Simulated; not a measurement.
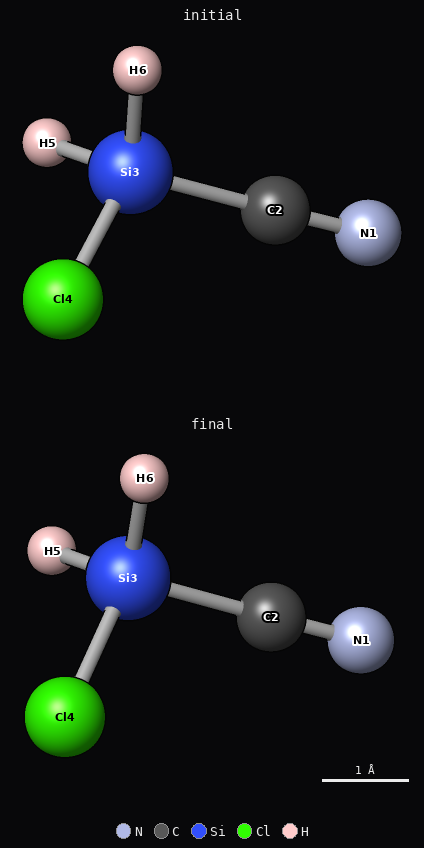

The structure of CH2ClNSi (coarse preliminary run) before (top) and after (bottom) a relaxation, at one scale.

The picture is a ball-and-stick view, seen at a tilt.

The start comes from a force field.

All numbers below come from an electronic-structure code, RKS PBE-D4/def2-SVP. (force threshold 0.03 eV/Å; at most 200 steps)

> Describe what moved and what it gained.

The largest move after the best rigid fit is that of Cl4, 0.11 Å. By element the largest moves are Cl 0.11 Å, N 0.10 Å, H 0.09 Å, C 0.06 Å, Si 0.05 Å. Among the contacts that change: Si3–Cl4 1.952 → 2.066 Å, N1–C2 1.219 → 1.173 Å, C2–Si3 1.888 → 1.862 Å, Si3–H5 1.511 → 1.495 Å. Bond angles that change, for instance: H5–Si3–H6 107.5° → 112.5°, C2–Si3–H6 111.7° → 107.7°, Cl4–Si3–H5 106.3° → 110.2°. After 3 geometry steps the energy has fallen by 30.3 kJ/mol. Largest force component: 4 eV/Å at the start, 0.027 eV/Å at the end. The run took roughly 7 core-seconds on a shared host.
